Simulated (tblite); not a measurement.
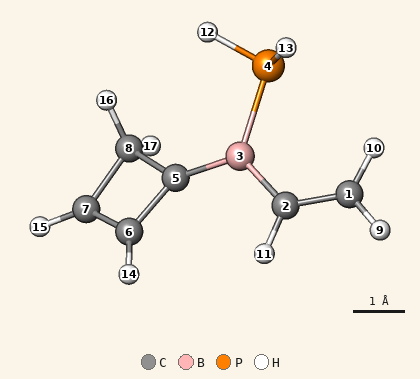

*The structure as given in the input (ball-and-stick view, seen at a tilt; atoms are numbered from 1 in the order of the input).*

**Frequency calculation of C$_{6}$H$_{9}$BP**

- system: C$_{6}$H$_{9}$BP, multiplicity 2, SMILES C=CB(P)C1=C[CH]C1
- method: GFN2-xTB harmonic vibrations, gas phase (tblite 0.8.0)

It belongs to a series of runs on one base structure; here: H removed from sp3 C.

**The input**
```
{"job": {"kind": "ir", "xc": "GFN2-xTB", "basis": "xTB"}, "charge": 0, "multiplicity": 2}
C      3.063054    -0.041238     0.483175
C      1.789420     0.262925     0.727211
B      0.601896    -0.055089    -0.220438
P      0.945471    -0.604181    -2.012566
C     -0.816573    -0.010143     0.242242
C     -1.536296     0.604722     1.311034
C     -2.745296     0.130046     0.905115
C     -2.144654    -0.561869    -0.294800
H      3.864143     0.173317     1.174299
H      3.352318    -0.540458    -0.431408
H      1.565170     0.741441     1.675714
H     -0.135394    -0.050209    -2.677588
H      1.840824     0.366961    -2.427549
H     -1.222667     1.223329     2.133314
H     -3.752099     0.188655     1.274773
H     -2.452106    -0.167302    -1.263855
H     -2.224208    -1.648877    -0.309659
```

The first line tells a small driver script what to run in tblite; the rest is the geometry in Å.

Run on 1 CPU thread, shared host.

Run as:
```bash
OMP_NUM_THREADS=1 python <driver script> task.json out
```

**What the program printed**
```
mode    cm-1     km/mol
  1      69.9      0.21
  2      84.0      0.39
  3     102.1      0.53
  4     136.0      3.11
  5     141.6      0.30
  6     189.5      3.80
  7     259.8      0.68
  8     319.4      4.15
  9     374.6      2.65
 10     440.3      2.79
 11     469.8     26.07
 12     556.4     50.23
 13     643.9    124.31
 14     677.2      5.61
 15     696.8      7.41
 16     824.8     15.12
 17     842.3      5.00
 18     909.6      3.84
 19     911.0      9.35
 20     958.4      5.49
 21     973.8      5.83
 22     999.3      3.97
 23    1024.0     14.65
 24    1036.6      0.48
 25    1053.6     11.95
 26    1065.5      0.93
 27    1126.1     43.78
 28    1135.6     23.11
 29    1187.7      4.43
 30    1241.9      3.70
 31    1287.9      0.40
 32    1381.6     52.13
 33    1410.8      2.42
 34    1446.6      1.63
 35    1531.4      3.66
 36    1630.7      8.43
 37    2293.3     96.35
 38    2379.5    131.60
 39    2968.2     31.89
 40    2989.8     34.08
 41    3014.4     37.81
 42    3055.7     23.64
 43    3083.5     68.14
 44    3108.5     33.46
 45    3126.8     63.92
```

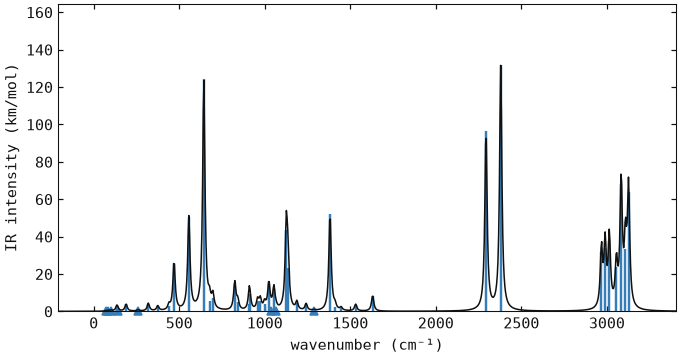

*Harmonic infrared spectrum, unscaled: sticks (degenerate modes added up, dark ones marked on the axis) with a Lorentzian envelope of 16 cm⁻¹ full width, scaled to the tallest stick.*

45 modes from 70 to 3127 cm⁻¹, none imaginary. The strongest line is at 2380 cm⁻¹ (132 km/mol).

**Summary**

| quantity | value |
| --- | --- |
| outcome | converged |
| total energy | −572.1187 eV |
| zero-point energy | 78.8550 kcal/mol |
| wall time | 0.64 s |
| peak memory | 0.18 GiB |

Hardware: one thread of Arm Neoverse V1. The machine was shared with other jobs.
